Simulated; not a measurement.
# Lu-Ca mixtures: scan of ordered alloys across composition

The task is a scan of ordered alloys across composition, for Lu-Ca mixtures.

All numbers are computed with an electronic-structure code, driven from Python. Level of theory: DFT PBE, plane waves, PAW.

### Step 1. The structure

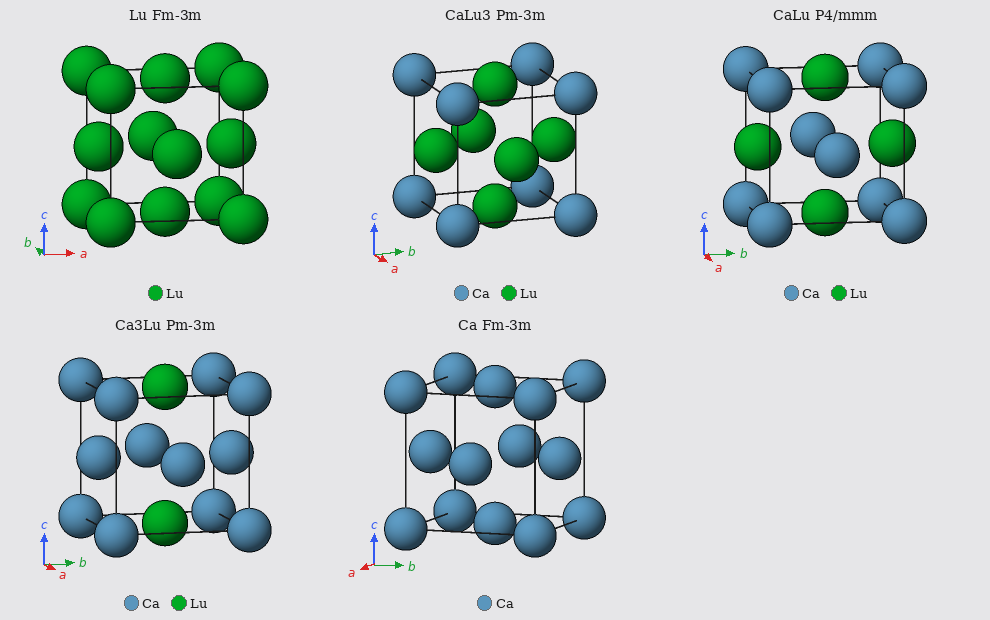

The starting structures, one conventional cell each, each at its own scale.

No structure file is read: the coordinates are typed or built in the script.

### Step 2. The script

The input, lu.py:

```python
"""Mixing of Lu and Ca on the fcc lattice, after relaxing cells and atoms."""

from collections import Counter
import warnings

import dft as az
import numpy as np
import pandas as pd

XC = "pbe"
K_SPACING = 0.3
FILLING = "gaussian"
SIGMA = 0.1


def fcc(a_site, a):
    return (
        az.Lattice.fcc(a)
        .space_group(225)
        .atom(a_site, [0, 0, 0])
        .primitive()
    )

A_FIRST, A_LAST = 4.9, 5.59


def compute(name, crystal):
    calc = (
        crystal.calculation()
        .functional(XC)
        .basis(34 * az.Ry)
        .kpoints(spacing=K_SPACING)
        .occupations(FILLING, width=SIGMA)
        .band_table()
    )
    calc = calc.relax(force_tolerance=0.01, max_steps=40, cell=True)
    return calc.run()


def volume_per_atom(outcome):
    return abs(np.linalg.det(outcome.lattice.cell_ang)) / len(outcome.lattice.sites)


def counts(outcome):
    return Counter(site.symbol for site in outcome.lattice.sites)


def main() -> None:
    warnings.simplefilter("ignore", az.DeckWarning)

    # ordered cells: the first k mixed sites take the second element
    phases = {}
    for k in range(4 + 1):
        a = A_FIRST + (A_LAST - A_FIRST) * k / 4
        cell = fcc("Lu", a).conventional().resolved()
        sites = [site.position for site in cell.sites if site.symbol == "Lu"]
        for position in sites[:k]:
            cell = cell.substitution("Ca", at=position, replaces="Lu")
        phases[f"Lu{4 - k}Ca{k}"] = cell.resolved()

    done = {}
    for name, crystal in phases.items():
        done[name] = compute(name, crystal)
        print(f"{name}: {done[name].report['energy_sigma0_ev']:.4f} eV, {len(done[name].lattice.sites)} atoms")

    # mixing quantities against the straight line between the end members, both on this lattice
    x = {name: counts(o)["Ca"] / (counts(o)["Lu"] + counts(o)["Ca"]) for name, o in done.items()}
    first, last = min(x, key=x.get), max(x, key=x.get)
    energy = {name: o.report["energy_sigma0_ev"] / len(o.lattice.sites) for name, o in done.items()}
    volume = {name: volume_per_atom(o) for name, o in done.items()}
    rows = []
    for name in sorted(done, key=x.get):
        line = lambda table: (1 - x[name]) * table[first] + x[name] * table[last]
        rows.append((name, x[name], 1000 * (energy[name] - line(energy)), volume[name], 100 * (volume[name] / line(volume) - 1)))
    print(pd.DataFrame(rows, columns=["cell", "x(Ca)", "E_mix (meV/atom)", "V (A^3/atom)", "excess V (%)"]).round(4).to_string(index=False))


if __name__ == "__main__":
    main()
```

### Step 3. Launch

Run with:

```sh
$ python lu.py
```

The log of the run:

```text
Lu4Ca0: -58929.4758 eV, 4 atoms
Lu3Ca1: -46013.4324 eV, 4 atoms
Lu2Ca2: -33097.7135 eV, 4 atoms
Lu1Ca3: -20182.4421 eV, 4 atoms
Lu0Ca4: -7267.4653 eV, 4 atoms
  cell  x(Ca)  E_mix (meV/atom)  V (A^3/atom)  excess V (%)
Lu4Ca0   0.00            0.0000       28.9999        0.0000
Lu3Ca1   0.25          135.1985       31.3714       -3.0482
Lu2Ca2   0.50          189.2707       34.7796       -2.6202
Lu1Ca3   0.75          131.4495       38.4255       -1.6578
Lu0Ca4   1.00            0.0000       42.4310        0.0000
```

Wall time 3.3 min (1 thread of Arm Neoverse N1, shared host); peak memory 0.58 GiB.

### Step 4. Run by run

The 5 runs, in the order started:

```csv
run,system,space group at the end,energy (eV/atom),from the elements (meV/atom),final volume (Å³/atom),pressure (GPa),SCF cycles in all,CPU time (s)
1,Lu (4 atoms),Fm-3m,-14732.3690,0.0,29.00,-0.02,17,33
2,CaLu3 (4 atoms),Pm-3m,-11503.3581,135.2,31.37,0.01,26,38
3,CaLu (4 atoms),P4/mmm,-8274.4284,189.3,34.78,0.00,36,84
4,Ca3Lu (4 atoms),Pm-3m,-5045.6105,131.4,38.43,0.01,26,25
5,Ca (4 atoms),Fm-3m,-1816.8663,0.0,42.43,0.01,19,19
```

Energies are extrapolated to zero smearing width, as in the script. Totals carry meaning only in balanced differences at one level of theory.

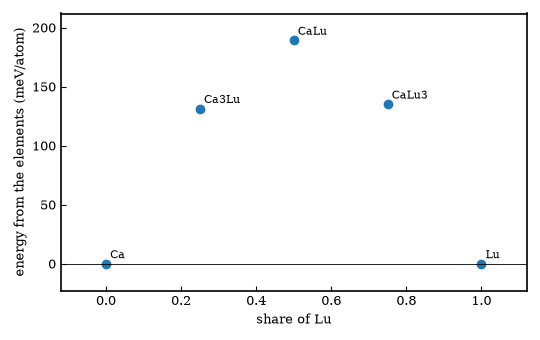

Energy from the elements against composition.

### Step 5. How the relaxation of run 4 went

Relaxation path:

| step | E - E(step 1) (eV/cell) | largest force component (eV/Å) | pressure (GPa) | volume (Å³) |
| --- | --- | --- | --- | --- |
| 1 | 0.0000 | 0.0000 | -0.73 | 159.00 |
| 2 | -0.0108 | 0.0000 | -0.27 | 155.63 |
| 3 | -0.0125 | 0.0000 | 0.01 | 153.70 |
| 4 | -0.0123 | 0.0000 | 0.01 | 153.70 |

Step 1 is the start. Step 4 repeats the geometry before it on a plane-wave basis chosen anew for that cell, so its energy need not be comparable with the rows above.

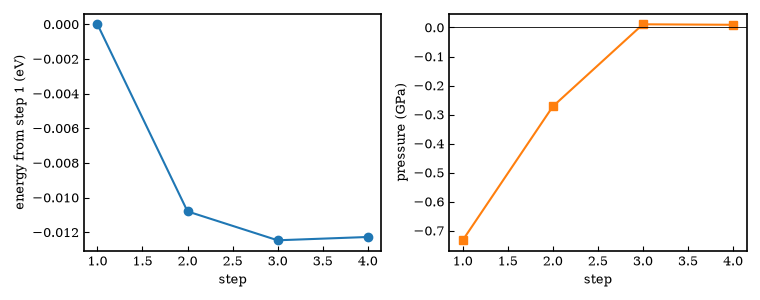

Energy and pressure along the relaxation.

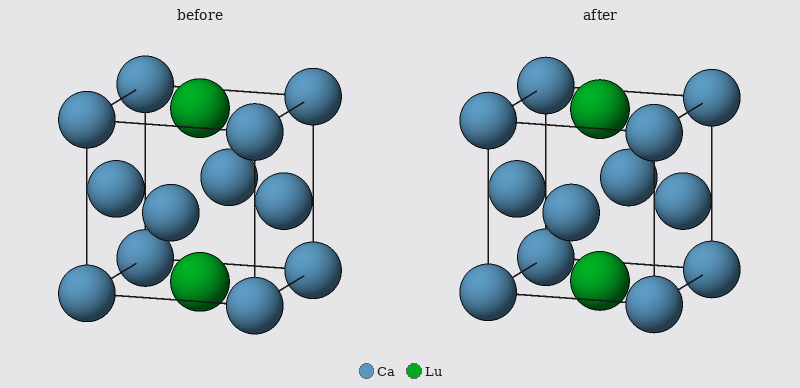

Before and after, at one scale. The change is too small to see at this scale.

|  | before | after | change |
| --- | --- | --- | --- |
| a (Å) | 5.418 | 5.357 | -1.1 % |
| b (Å) | 5.418 | 5.357 | -1.1 % |
| c (Å) | 5.418 | 5.357 | -1.1 % |
| volume (Å³/atom) | 39.75 | 38.43 | -3.3 % |
| shortest distance (Å) | 3.831 | 3.788 | -1.1 % |
| space group (0.01 Å) | Pm-3m | Pm-3m | same |

Forces and stress were held to the start's 48 operations: a distortion of lower symmetry was not tested.

### Step 6. How the relaxation of run 5 went

Step by step:

| step | energy from step 1 (eV/cell) | largest force component (eV/Å) | pressure (GPa) | volume (Å³) |
| --- | --- | --- | --- | --- |
| 1 | 0.0000 | 0.0000 | -0.47 | 174.68 |
| 2 | -0.0055 | 0.0000 | -0.24 | 172.23 |
| 3 | -0.0074 | 0.0000 | 0.01 | 169.72 |
| 4 | -0.0073 | 0.0000 | 0.01 | 169.72 |

Step 1 is the start. Step 4 repeats the geometry before it on a plane-wave basis chosen anew for that cell, so its energy need not be comparable with the rows above.

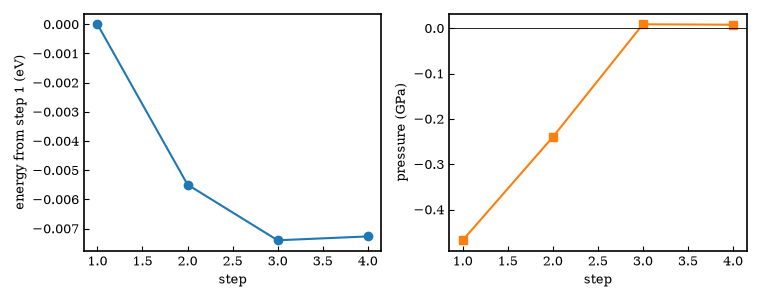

Energy and pressure along the relaxation.

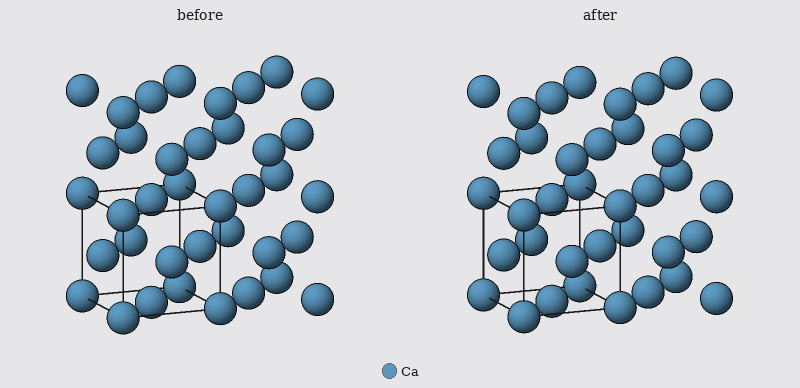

The structure before (left) and after (right) the relaxation, drawn at the same scale. The change is too small to see at this scale.

|  | before | after | change |
| --- | --- | --- | --- |
| a (Å) | 5.590 | 5.537 | -1.0 % |
| b (Å) | 5.590 | 5.537 | -1.0 % |
| c (Å) | 5.590 | 5.537 | -1.0 % |
| volume (Å³/atom) | 43.67 | 42.43 | -2.8 % |
| shortest distance (Å) | 3.953 | 3.915 | -1.0 % |
| space group (0.01 Å) | Fm-3m | Fm-3m | same |

The run keeps the 192 symmetry operations of the start, so it could not have lowered the symmetry.

### Step 7. Outcome

| quantity | value |
| --- | --- |
| runs compared | 5 |
| energy of CaLu3 (run 2) from the elements | 135 meV/atom |
| energy of CaLu (run 3) from the elements | 189 meV/atom |
| energy of Ca3Lu (run 4) from the elements | 131 meV/atom |

**Reading.** Mixing energies: +131 meV an atom at x(Lu) = 0.25 (volume -1.7 % off the straight line), +189 meV an atom at x(Lu) = 0.50 (volume -2.6 % off the straight line) and +135 meV an atom at x(Lu) = 0.75 (volume -3.0 % off the straight line). All are positive, so the end members on this lattice are favoured over these cells. In run 4, the volume shrank by 3.3 % over 2 moves, and the space group stayed Pm-3m. In run 5, the volume shrank by 2.8 % over 2 moves, and the space group stayed Fm-3m. Notes:
- These are small ordered cells, with both end members on the same lattice, which need not be their own; they aren't random solutions. Differences under about 40 meV an atom lie within the error of mesh and functional.
- The cells are prototypes set up for this calculation and needn't exist.
